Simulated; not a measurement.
TaCl₄F₂: molecular dynamics (part 1 of 4)

- system: TaCl₄F₂, multiplicity 2
- method: UKS PBE/def2-SVP

It belongs to a series of runs on one base structure; here: dynamics from the highest image of the converged band. Figures and captions count atoms from 1; the log counts them from 0 in places.

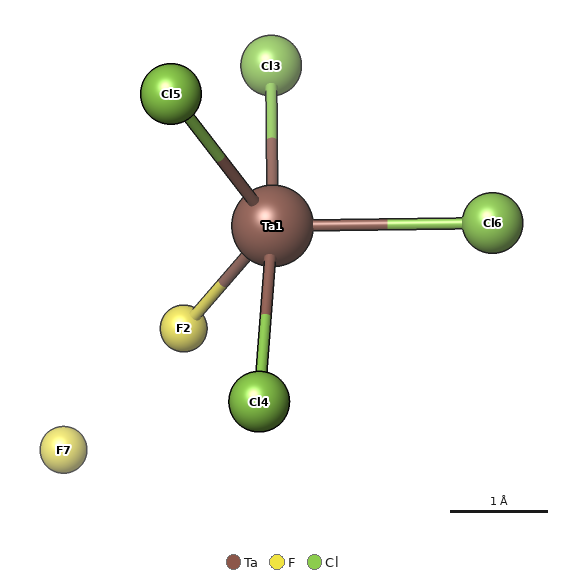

Figure 1. The structure as given in the input (ball-and-stick view, seen at a tilt; atoms are numbered from 1 in the order of the input). Sticks mark near contacts. Bond lengths as drawn: Cl–Ta 2.29 to 2.34 Å and F–Ta 1.88 Å.

### Summary

- outcome: finished
- mean temperature over the second half: 207 K
- trajectory: 77 steps, 38.5 fs
- ensemble: nve
- temperature in the input: 300.0 K
- time step: 0.5 fs
- potential energy (last step): −57036.6654 eV
- mean-field energy (last step): −57036.6654 eV
- ⟨S²⟩ (last step): 0.751
- largest force (length of the vector) (last step): 1.295 eV/Å
- hardware: 4 threads of Arm Neoverse V1, 24 GiB of memory available, shared host
- wall time: 13 min (CPU time 50 min)
- peak memory: 0.4 GiB

So short a trajectory is not equilibrated.

### The input
```yaml
crystal:
  periodic: [false, false, false]
  atoms:
    - { symbol: Ta, position_ang: [-0.074467, -0.011377, 0.002603] }
    - { symbol: F, position_ang: [1.808419, -0.046052, 0.010653] }
    - { symbol: Cl, position_ang: [0.063256, -0.007933, 2.341181] }
    - { symbol: Cl, position_ang: [0.078854, -0.007836, -2.334597] }
    - { symbol: Cl, position_ang: [-1.291949, 1.934005, 0.00064] }
    - { symbol: Cl, position_ang: [-1.33681, -1.926365, -0.003491] }
    - { symbol: F, position_ang: [4.082699, 0.065558, -0.016988] }
magnetization:
  spin_polarized: true
  initial_magnetization: 1
basis:
  gaussian: { orbitals: def2-SVP }
hamiltonian:
  xc: pbe
md:
  timestep: 0.5
  n_steps: 77
  ensemble: nve
  temperature: 300.0
  initial_velocities: maxwell_boltzmann
  seed: 9340
```

Launch command:
```bash
dft run input.yaml --threads 4 --pin off --max-ram 5120MiB --backend cpu --events-out ev --progress --plain --runs-dir out
```

### Log
```
Engine: dft, aarch64-unknown-linux-gnu
Functional definition: PBE
  parameter kappa = 0.804
  parameter beta = 0.06672455060314922
  exchange = pbe_x(kappa = kappa, mu = beta*pi^2/3)
  correlation = pbe_c(beta = beta)
1380 factors; their error is unknown
mean field evaluation 1: about -57022.4362 eV, gradient 4.7e1 eV
mean field evaluation 2: about -56363.5265 eV, gradient 2.8e2 eV
mean field evaluation 4: about -57014.7511 eV, gradient 6.6e1 eV
mean field evaluation 8: about -57036.5791 eV, gradient 1.9e0 eV
mean field evaluation 16: about -57036.7025 eV, gradient 1.3e-3 eV
mean field evaluation 32: about -57026.4345 eV, gradient 3.3e1 eV
mean field evaluation 64: about -57036.5050 eV, gradient 3.9e-1 eV
mean field -57036.70248325 eV, -2096.0601553938 hartree, gradient 2.7e-6 eV, S^2 0.750865; 8 other end points of the search recorded, 0 dependent functions left out
the calculation of the forces begins
reference -57036.70254450 eV, -2096.0601576449 hartree; 50, 49 occupied and 82, 83 virtual orbitals, 1380 factors
md step     0: t =     0.00 fs  T =   300.0 K  F+E_penalty+E_count = -57036.70248325 eV  E_kin = 0.193890 eV  conserved = -57036.50859325 eV  (288 SCF iters)
these checks for a lower state are left out or cut short: starts, cluster_reference, orbital_swaps, neighbouring_geometries, increment
1380 factors; their error is unknown
mean field -57036.70224716 eV, -2096.0601467176 hartree, gradient 3.0e-6 eV, S^2 0.750864; 0 other end points of the search recorded, 0 dependent functions left out
the calculation of the forces begins
reference -57036.70230842 eV, -2096.0601489689 hartree; 50, 49 occupied and 82, 83 virtual orbitals, 1380 factors
md step     1: t =     0.50 fs  T =   299.6 K  F+E_penalty+E_count = -57036.70224716 eV  E_kin = 0.193654 eV  conserved = -57036.50859357 eV  (76 SCF iters)
[... from here on the SCF iterations and repeated set-up lines of each step are left out, up to the last step ...]
md step     2: t =     1.00 fs  T =   298.6 K  F+E_penalty+E_count = -57036.70157813 eV  E_kin = 0.192984 eV  conserved = -57036.50859364 eV  (77 SCF iters)
md step     3: t =     1.50 fs  T =   296.9 K  F+E_penalty+E_count = -57036.70047768 eV  E_kin = 0.191884 eV  conserved = -57036.50859359 eV  (74 SCF iters)
md step     4: t =     2.00 fs  T =   294.5 K  F+E_penalty+E_count = -57036.69895169 eV  E_kin = 0.190358 eV  conserved = -57036.50859340 eV  (74 SCF iters)
md step     5: t =     2.50 fs  T =   291.5 K  F+E_penalty+E_count = -57036.69701014 eV  E_kin = 0.188418 eV  conserved = -57036.50859256 eV  (76 SCF iters)
md step     6: t =     3.00 fs  T =   287.9 K  F+E_penalty+E_count = -57036.69466849 eV  E_kin = 0.186077 eV  conserved = -57036.50859145 eV  (77 SCF iters)
md step     7: t =     3.50 fs  T =   283.7 K  F+E_penalty+E_count = -57036.69194627 eV  E_kin = 0.183356 eV  conserved = -57036.50858998 eV  (75 SCF iters)
md step     8: t =     4.00 fs  T =   278.9 K  F+E_penalty+E_count = -57036.68886765 eV  E_kin = 0.180279 eV  conserved = -57036.50858831 eV  (76 SCF iters)
md step     9: t =     4.50 fs  T =   273.7 K  F+E_penalty+E_count = -57036.68546077 eV  E_kin = 0.176874 eV  conserved = -57036.50858639 eV  (69 SCF iters)
md step    10: t =     5.00 fs  T =   267.9 K  F+E_penalty+E_count = -57036.68175775 eV  E_kin = 0.173174 eV  conserved = -57036.50858424 eV  (79 SCF iters)
md step    11: t =     5.50 fs  T =   261.8 K  F+E_penalty+E_count = -57036.67779420 eV  E_kin = 0.169212 eV  conserved = -57036.50858188 eV  (80 SCF iters)
md step    12: t =     6.00 fs  T =   255.3 K  F+E_penalty+E_count = -57036.67360886 eV  E_kin = 0.165030 eV  conserved = -57036.50857933 eV  (80 SCF iters)
md step    13: t =     6.50 fs  T =   248.6 K  F+E_penalty+E_count = -57036.66924313 eV  E_kin = 0.160666 eV  conserved = -57036.50857668 eV  (81 SCF iters)
md step    14: t =     7.00 fs  T =   241.6 K  F+E_penalty+E_count = -57036.66474038 eV  E_kin = 0.156166 eV  conserved = -57036.50857395 eV  (81 SCF iters)
md step    15: t =     7.50 fs  T =   234.5 K  F+E_penalty+E_count = -57036.66014542 eV  E_kin = 0.151574 eV  conserved = -57036.50857115 eV  (79 SCF iters)
md step    16: t =     8.00 fs  T =   227.3 K  F+E_penalty+E_count = -57036.65550394 eV  E_kin = 0.146936 eV  conserved = -57036.50856833 eV  (81 SCF iters)
md step    17: t =     8.50 fs  T =   220.2 K  F+E_penalty+E_count = -57036.65086174 eV  E_kin = 0.142296 eV  conserved = -57036.50856553 eV  (75 SCF iters)
md step    18: t =     9.00 fs  T =   213.1 K  F+E_penalty+E_count = -57036.64626413 eV  E_kin = 0.137701 eV  conserved = -57036.50856280 eV  (81 SCF iters)
md step    19: t =     9.50 fs  T =   206.1 K  F+E_penalty+E_count = -57036.64175525 eV  E_kin = 0.133195 eV  conserved = -57036.50856018 eV  (74 SCF iters)
md step    20: t =    10.00 fs  T =   199.3 K  F+E_penalty+E_count = -57036.63737743 eV  E_kin = 0.128820 eV  conserved = -57036.50855771 eV  (76 SCF iters)
md step    21: t =    10.50 fs  T =   192.8 K  F+E_penalty+E_count = -57036.63317058 eV  E_kin = 0.124615 eV  conserved = -57036.50855542 eV  (77 SCF iters)
md step    22: t =    11.00 fs  T =   186.6 K  F+E_penalty+E_count = -57036.62917163 eV  E_kin = 0.120618 eV  conserved = -57036.50855335 eV  (77 SCF iters)
md step    23: t =    11.50 fs  T =   180.8 K  F+E_penalty+E_count = -57036.62541408 eV  E_kin = 0.116863 eV  conserved = -57036.50855151 eV  (76 SCF iters)
md step    24: t =    12.00 fs  T =   175.4 K  F+E_penalty+E_count = -57036.62192754 eV  E_kin = 0.113378 eV  conserved = -57036.50854994 eV  (74 SCF iters)
md step    25: t =    12.50 fs  T =   170.5 K  F+E_penalty+E_count = -57036.61873742 eV  E_kin = 0.110189 eV  conserved = -57036.50854865 eV  (78 SCF iters)
md step    26: t =    13.00 fs  T =   166.0 K  F+E_penalty+E_count = -57036.61586464 eV  E_kin = 0.107317 eV  conserved = -57036.50854764 eV  (80 SCF iters)
md step    27: t =    13.50 fs  T =   162.1 K  F+E_penalty+E_count = -57036.61332555 eV  E_kin = 0.104779 eV  conserved = -57036.50854693 eV  (75 SCF iters)
md step    28: t =    14.00 fs  T =   158.7 K  F+E_penalty+E_count = -57036.61113182 eV  E_kin = 0.102585 eV  conserved = -57036.50854649 eV  (73 SCF iters)
md step    29: t =    14.50 fs  T =   155.9 K  F+E_penalty+E_count = -57036.60929048 eV  E_kin = 0.100744 eV  conserved = -57036.50854634 eV  (75 SCF iters)
md step    30: t =    15.00 fs  T =   153.6 K  F+E_penalty+E_count = -57036.60780403 eV  E_kin = 0.099258 eV  conserved = -57036.50854646 eV  (81 SCF iters)
md step    31: t =    15.50 fs  T =   151.8 K  F+E_penalty+E_count = -57036.60667087 eV  E_kin = 0.098124 eV  conserved = -57036.50854706 eV  (79 SCF iters)
md step    32: t =    16.00 fs  T =   150.6 K  F+E_penalty+E_count = -57036.60588465 eV  E_kin = 0.097337 eV  conserved = -57036.50854766 eV  (80 SCF iters)
md step    33: t =    16.50 fs  T =   149.9 K  F+E_penalty+E_count = -57036.60543600 eV  E_kin = 0.096888 eV  conserved = -57036.50854847 eV  (80 SCF iters)
md step    34: t =    17.00 fs  T =   149.7 K  F+E_penalty+E_count = -57036.60531196 eV  E_kin = 0.096762 eV  conserved = -57036.50854949 eV  (69 SCF iters)
md step    35: t =    17.50 fs  T =   150.0 K  F+E_penalty+E_count = -57036.60549654 eV  E_kin = 0.096946 eV  conserved = -57036.50855063 eV  (70 SCF iters)
md step    36: t =    18.00 fs  T =   150.7 K  F+E_penalty+E_count = -57036.60597135 eV  E_kin = 0.097419 eV  conserved = -57036.50855190 eV  (69 SCF iters)
md step    37: t =    18.50 fs  T =   151.9 K  F+E_penalty+E_count = -57036.60671590 eV  E_kin = 0.098163 eV  conserved = -57036.50855326 eV  (75 SCF iters)
md step    38: t =    19.00 fs  T =   153.4 K  F+E_penalty+E_count = -57036.60770813 eV  E_kin = 0.099153 eV  conserved = -57036.50855469 eV  (75 SCF iters)
md step    39: t =    19.50 fs  T =   155.3 K  F+E_penalty+E_count = -57036.60892478 eV  E_kin = 0.100369 eV  conserved = -57036.50855616 eV  (69 SCF iters)
md step    40: t =    20.00 fs  T =   157.5 K  F+E_penalty+E_count = -57036.61034188 eV  E_kin = 0.101784 eV  conserved = -57036.50855764 eV  (70 SCF iters)
md step    41: t =    20.50 fs  T =   160.0 K  F+E_penalty+E_count = -57036.61193512 eV  E_kin = 0.103376 eV  conserved = -57036.50855911 eV  (68 SCF iters)
md step    42: t =    21.00 fs  T =   162.6 K  F+E_penalty+E_count = -57036.61368060 eV  E_kin = 0.105120 eV  conserved = -57036.50856092 eV  (87 SCF iters)
md step    43: t =    21.50 fs  T =   165.5 K  F+E_penalty+E_count = -57036.61555370 eV  E_kin = 0.106991 eV  conserved = -57036.50856233 eV  (77 SCF iters)
md step    44: t =    22.00 fs  T =   168.6 K  F+E_penalty+E_count = -57036.61753153 eV  E_kin = 0.108968 eV  conserved = -57036.50856369 eV  (77 SCF iters)
md step    45: t =    22.50 fs  T =   171.8 K  F+E_penalty+E_count = -57036.61959174 eV  E_kin = 0.111027 eV  conserved = -57036.50856497 eV  (80 SCF iters)
md step    46: t =    23.00 fs  T =   175.1 K  F+E_penalty+E_count = -57036.62171310 eV  E_kin = 0.113147 eV  conserved = -57036.50856612 eV  (79 SCF iters)
md step    47: t =    23.50 fs  T =   178.4 K  F+E_penalty+E_count = -57036.62387574 eV  E_kin = 0.115309 eV  conserved = -57036.50856723 eV  (76 SCF iters)
md step    48: t =    24.00 fs  T =   181.8 K  F+E_penalty+E_count = -57036.62606114 eV  E_kin = 0.117493 eV  conserved = -57036.50856823 eV  (81 SCF iters)
md step    49: t =    24.50 fs  T =   185.2 K  F+E_penalty+E_count = -57036.62825229 eV  E_kin = 0.119683 eV  conserved = -57036.50856912 eV  (80 SCF iters)
md step    50: t =    25.00 fs  T =   188.6 K  F+E_penalty+E_count = -57036.63043385 eV  E_kin = 0.121864 eV  conserved = -57036.50856997 eV  (75 SCF iters)
md step    51: t =    25.50 fs  T =   191.9 K  F+E_penalty+E_count = -57036.63259190 eV  E_kin = 0.124021 eV  conserved = -57036.50857065 eV  (73 SCF iters)
md step    52: t =    26.00 fs  T =   195.2 K  F+E_penalty+E_count = -57036.63471432 eV  E_kin = 0.126143 eV  conserved = -57036.50857125 eV  (78 SCF iters)
md step    53: t =    26.50 fs  T =   198.4 K  F+E_penalty+E_count = -57036.63679048 eV  E_kin = 0.128219 eV  conserved = -57036.50857176 eV  (79 SCF iters)
md step    54: t =    27.00 fs  T =   201.5 K  F+E_penalty+E_count = -57036.63881131 eV  E_kin = 0.130239 eV  conserved = -57036.50857218 eV  (80 SCF iters)
md step    55: t =    27.50 fs  T =   204.5 K  F+E_penalty+E_count = -57036.64076925 eV  E_kin = 0.132197 eV  conserved = -57036.50857251 eV  (64 SCF iters)
md step    56: t =    28.00 fs  T =   207.5 K  F+E_penalty+E_count = -57036.64265812 eV  E_kin = 0.134085 eV  conserved = -57036.50857274 eV  (77 SCF iters)
md step    57: t =    28.50 fs  T =   210.3 K  F+E_penalty+E_count = -57036.64447319 eV  E_kin = 0.135900 eV  conserved = -57036.50857297 eV  (76 SCF iters)
md step    58: t =    29.00 fs  T =   213.0 K  F+E_penalty+E_count = -57036.64621080 eV  E_kin = 0.137638 eV  conserved = -57036.50857314 eV  (74 SCF iters)
md step    59: t =    29.50 fs  T =   215.5 K  F+E_penalty+E_count = -57036.64786844 eV  E_kin = 0.139295 eV  conserved = -57036.50857317 eV  (78 SCF iters)
md step    60: t =    30.00 fs  T =   218.0 K  F+E_penalty+E_count = -57036.64944477 eV  E_kin = 0.140872 eV  conserved = -57036.50857314 eV  (75 SCF iters)
md step    61: t =    30.50 fs  T =   220.3 K  F+E_penalty+E_count = -57036.65093934 eV  E_kin = 0.142366 eV  conserved = -57036.50857306 eV  (75 SCF iters)
md step    62: t =    31.00 fs  T =   222.5 K  F+E_penalty+E_count = -57036.65235247 eV  E_kin = 0.143780 eV  conserved = -57036.50857292 eV  (60 SCF iters)
md step    63: t =    31.50 fs  T =   224.5 K  F+E_penalty+E_count = -57036.65368528 eV  E_kin = 0.145113 eV  conserved = -57036.50857276 eV  (78 SCF iters)
md step    64: t =    32.00 fs  T =   226.5 K  F+E_penalty+E_count = -57036.65493945 eV  E_kin = 0.146367 eV  conserved = -57036.50857260 eV  (60 SCF iters)
md step    65: t =    32.50 fs  T =   228.3 K  F+E_penalty+E_count = -57036.65611710 eV  E_kin = 0.147545 eV  conserved = -57036.50857238 eV  (60 SCF iters)
md step    66: t =    33.00 fs  T =   230.0 K  F+E_penalty+E_count = -57036.65722081 eV  E_kin = 0.148649 eV  conserved = -57036.50857214 eV  (58 SCF iters)
md step    67: t =    33.50 fs  T =   231.6 K  F+E_penalty+E_count = -57036.65825340 eV  E_kin = 0.149682 eV  conserved = -57036.50857187 eV  (58 SCF iters)
md step    68: t =    34.00 fs  T =   233.1 K  F+E_penalty+E_count = -57036.65921780 eV  E_kin = 0.150646 eV  conserved = -57036.50857147 eV  (59 SCF iters)
md step    69: t =    34.50 fs  T =   234.5 K  F+E_penalty+E_count = -57036.66011715 eV  E_kin = 0.151546 eV  conserved = -57036.50857101 eV  (57 SCF iters)
md step    70: t =    35.00 fs  T =   235.8 K  F+E_penalty+E_count = -57036.66095476 eV  E_kin = 0.152384 eV  conserved = -57036.50857074 eV  (56 SCF iters)
md step    71: t =    35.50 fs  T =   237.0 K  F+E_penalty+E_count = -57036.66173341 eV  E_kin = 0.153163 eV  conserved = -57036.50857051 eV  (59 SCF iters)
md step    72: t =    36.00 fs  T =   238.1 K  F+E_penalty+E_count = -57036.66245579 eV  E_kin = 0.153886 eV  conserved = -57036.50857029 eV  (59 SCF iters)
md step    73: t =    36.50 fs  T =   239.1 K  F+E_penalty+E_count = -57036.66312430 eV  E_kin = 0.154554 eV  conserved = -57036.50857008 eV  (59 SCF iters)
md step    74: t =    37.00 fs  T =   240.1 K  F+E_penalty+E_count = -57036.66374096 eV  E_kin = 0.155171 eV  conserved = -57036.50856991 eV  (58 SCF iters)
md step    75: t =    37.50 fs  T =   241.0 K  F+E_penalty+E_count = -57036.66430698 eV  E_kin = 0.155738 eV  conserved = -57036.50856943 eV  (276 SCF iters)
md step    76: t =    38.00 fs  T =   241.8 K  F+E_penalty+E_count = -57036.66482385 eV  E_kin = 0.156255 eV  conserved = -57036.50856912 eV  (57 SCF iters)
these checks for a lower state are left out or cut short: starts, cluster_reference, orbital_swaps, neighbouring_geometries, increment
1380 factors; their error is unknown
mean field -57036.66529178 eV, -2096.0587886326 hartree, gradient 9.8e-6 eV, S^2 0.750883; 0 other end points of the search recorded, 0 dependent functions left out
the calculation of the forces begins
reference -57036.66535301 eV, -2096.0587908828 hartree; 50, 49 occupied and 82, 83 virtual orbitals, 1380 factors
1380 factors; their error is unknown
mean field evaluation 1120: about -57034.9343 eV, gradient 6.5e0 eV
mean field evaluation 1152: about -57033.0435 eV, gradient 9.3e0 eV
mean field -57036.66529178 eV, -2096.0587886326 hartree, gradient 9.8e-6 eV, S^2 0.750883; 11 other end points of the search recorded, 0 dependent functions left out
the calculation of the forces begins
reference -57036.66535301 eV, -2096.0587908828 hartree; 50, 49 occupied and 82, 83 virtual orbitals, 1380 factors
md step    77: t =    38.50 fs  T =   242.5 K  F+E_penalty+E_count = -57036.66529178 eV  E_kin = 0.156723 eV  conserved = -57036.50856885 eV  (270 SCF iters)
```

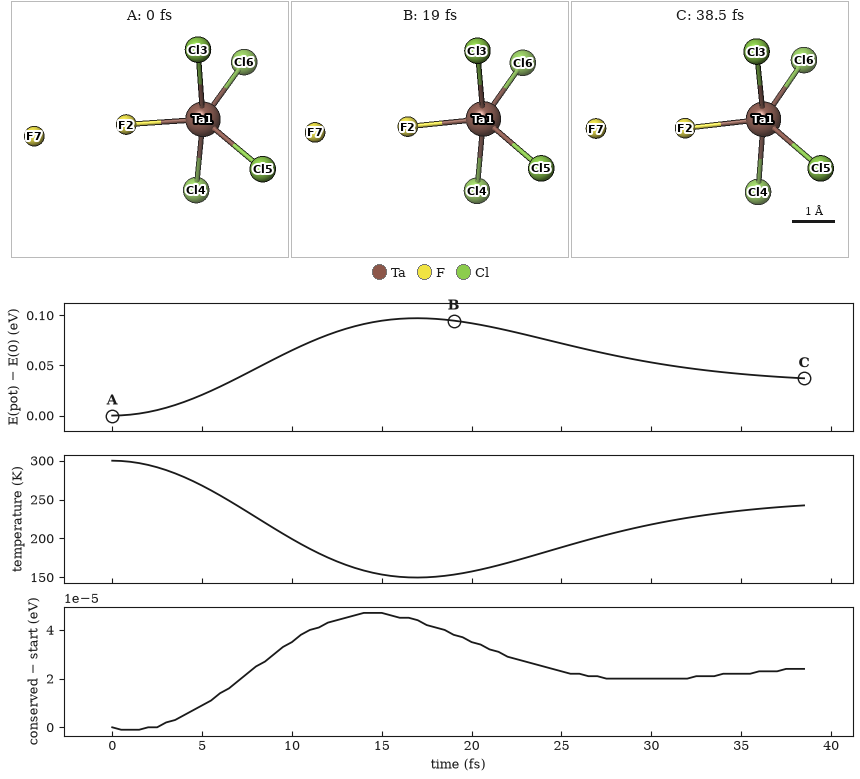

Figure 2. Frames of the molecular dynamics (ball-and-stick, seen at a tilt) above the curves, on which the letters mark them. The trajectory kept here has 78 frames over 38.5 fs. The temperature starts at 300 K, ranges from 150 to 300 K and averages 207 K over the second half. The potential energy ends 0.037 eV above its first value. The conserved quantity stays within 4.8e-05 eV. After an unweighted best fit of the last frame on the first, the root-mean-square displacement is 0.12 Å, and F7 has moved furthest (0.20 Å).

```
Total energy: -57036.66535301 eV, -2096.0587908828 hartree
Atom 0 at    -0.086963    -0.029496    -0.017219 Å, force     1.287604     0.136715    -0.036983 eV/Å
Atom 1 at     1.838135    -0.036759    -0.118934 Å, force    -1.056360    -0.081333     0.147677 eV/Å
Atom 2 at     0.126473     0.037304     2.317611 Å, force     0.098818    -0.097597    -0.121448 eV/Å
Atom 3 at     0.019451     0.034132    -2.365663 Å, force    -0.115685    -0.073792     0.141043 eV/Å
Atom 4 at    -1.235625     1.944132     0.046283 Å, force    -0.180061     0.083810    -0.090376 eV/Å
Atom 5 at    -1.332613    -1.950925     0.047214 Å, force    -0.025310     0.028353    -0.071059 eV/Å
Atom 6 at     4.051951     0.093050     0.223556 Å, force    -0.009006     0.003845     0.031146 eV/Å
Dipole moment:    -0.410921    -0.032370     0.005080 e Å
```

### Trajectory as extended XYZ (Å, eV, eV/Å), 78 frames, from step=0 to step=77
```
7
Properties=species:S:1:pos:R:3:forces:R:3 step=0 time_fs=0.0 energy=-57036.70248 temperature=300.0
Ta   -0.0745   -0.0114    0.0026   -0.0082   0.0019  -0.0011
F     1.8084   -0.0461    0.0107    0.0053  -0.0071   0.0018
Cl    0.0633   -0.0079    2.3412   -0.0006  -0.0033  -0.0002
Cl    0.0789   -0.0078   -2.3346    0.0029   0.0038   0.0011
Cl   -1.2919    1.9340    0.0006    0.0029  -0.0027  -0.0038
Cl   -1.3368   -1.9264   -0.0035   -0.0008   0.0025   0.0047
F     4.0827    0.0656   -0.0170   -0.0015   0.0048  -0.0024
7
Properties=species:S:1:pos:R:3:forces:R:3 step=1 time_fs=0.5 energy=-57036.70225 temperature=299.6
Ta   -0.0747   -0.0121    0.0023   -0.0432   0.0508  -0.0009
F     1.8056   -0.0455    0.0087    0.0820  -0.0120   0.0045
Cl    0.0639   -0.0073    2.3406    0.0013  -0.0041   0.0103
Cl    0.0782   -0.0072   -2.3347    0.0005   0.0031  -0.0099
Cl   -1.2908    1.9337    0.0013   -0.0052   0.0068  -0.0053
Cl   -1.3352   -1.9243   -0.0028   -0.0332  -0.0493   0.0032
F     4.0824    0.0659   -0.0139   -0.0023   0.0046  -0.0019
7
Properties=species:S:1:pos:R:3:forces:R:3 step=2 time_fs=1.0 energy=-57036.70158 temperature=298.6
Ta   -0.0749   -0.0128    0.0021   -0.0784   0.1004  -0.0005
F     1.8027   -0.0450    0.0068    0.1594  -0.0169   0.0071
Cl    0.0646   -0.0066    2.3400    0.0032  -0.0049   0.0207
Cl    0.0776   -0.0066   -2.3347   -0.0019   0.0025  -0.0210
Cl   -1.2897    1.9335    0.0020   -0.0133   0.0164  -0.0068
Cl   -1.3336   -1.9221   -0.0021   -0.0660  -0.1019   0.0018
F     4.0820    0.0662   -0.0108   -0.0031   0.0045  -0.0014
7
Properties=species:S:1:pos:R:3:forces:R:3 step=3 time_fs=1.5 energy=-57036.70048 temperature=296.9
Ta   -0.0751   -0.0135    0.0018   -0.1137   0.1505   0.0000
F     1.7999   -0.0445    0.0048    0.2372  -0.0217   0.0097
Cl    0.0653   -0.0059    2.3394    0.0052  -0.0058   0.0311
Cl    0.0770   -0.0061   -2.3348   -0.0043   0.0018  -0.0320
Cl   -1.2885    1.9332    0.0027   -0.0213   0.0259  -0.0083
Cl   -1.3319   -1.9200   -0.0014   -0.0992  -0.1550   0.0005
F     4.0817    0.0666   -0.0078   -0.0039   0.0043  -0.0009
```
